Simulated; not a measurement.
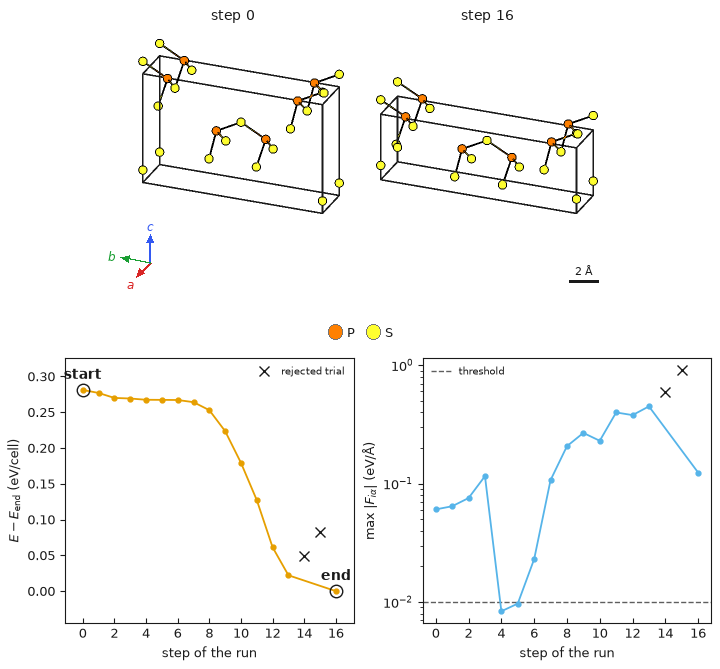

First and last geometry of a relaxation of solid P$_{2}$S$_{3}$ (built on the Ga2S3-44 type type), with the history of the run. A ball-and-stick model of the conventional cell (2 times the calculation's cell), seen from a free direction. Lengths and directions refer to the drawn axes.

All numbers below come from an electronic-structure code, DFT, r2SCAN+rVV10, plane waves, PAW. Settings: plane-wave cutoff 500 eV; k-point mesh 8 × 8 × 8; occupations fermi dirac; smearing width 0.03 eV; no spin polarisation; cell and atoms relaxed; force threshold 0.01 eV/Å; at most 120 steps.

**Read the history and describe the run.**

The run was cut off at its time limit before the relaxation converged, so the last structure is only a point on the way. The energy falls by 0.281 eV per cell of the calculation in 14 accepted moves (16 points after the start). Largest force component: 0.061 eV/Å at the start, 0.12 eV/Å at the end. The pressure goes from −0.22 to −0.12 GPa. The line search rejected the trial steps at points 14, 15 of the run. The atom that moves furthest relative to the cell is an S atom (0.54 Å along +c). Largest moves by element: S 0.54 Å, P 0.22 Å. Cell: a 3.171 → 3.178 Å (+0.2 %), b 13.633 → 14.855 Å (+9.0 %), c 8.475 → 5.112 Å (−39.7 %). Volume −34.1 %. Some distances before and after: P–S 2.130 → 2.135 Å. The space group stays Imm2 (No. 44). Cost: 12 min on 2 threads of Arm Neoverse V2, with other jobs on the host, peak memory 1.1 GiB.
